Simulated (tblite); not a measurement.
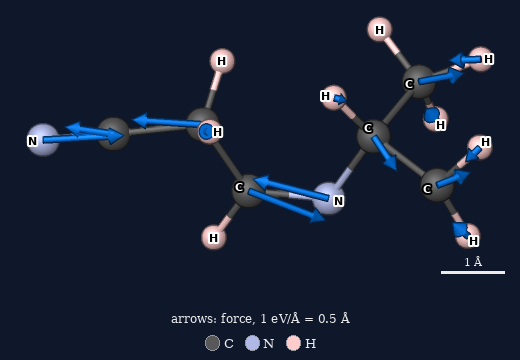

Starting geometry of C6H9N2 (multiplicity 2) with the computed forces as blue arrows. The picture is a ball-and-stick view, seen at a tilt.

Theory: GFN2-xTB geometry optimisation, gas phase (tblite 0.8.0). 

Q: Is this structure relaxed? If not, where do the atoms go?

A: It isn't relaxed: the largest force vector, on a C atom, is 2.71 eV/Å. The final displacements have little in common with the starting forces (cosine between the two patterns 0.24). The energy falls by 0.512 eV in 76 geometry steps. The largest move after the best rigid fit is that of an H atom, 0.40 Å. Largest moves by element: H 0.40 Å, C 0.17 Å, N 0.09 Å. Among the contacts that change: C–C 1.483 → 1.437 Å, C–C 1.480 → 1.524 Å, C–H 1.125 → 1.086 Å, C–N 1.283 → 1.248 Å. Among the angles between lasting bonds that change: C–N–C 115.3° → 124.3°, C–C–C 105.8° → 111.2°, H–C–H 114.8° → 120.1°. Among other motions, groups turn about C–C by about 25°.

Time and hardware: the GFN2-xTB geometry optimisation behind this (17 atoms in its input) took 0.48 s of wall time on one thread of Arm Neoverse V1, with a peak memory of 0.18 GiB. The host was shared with other jobs.
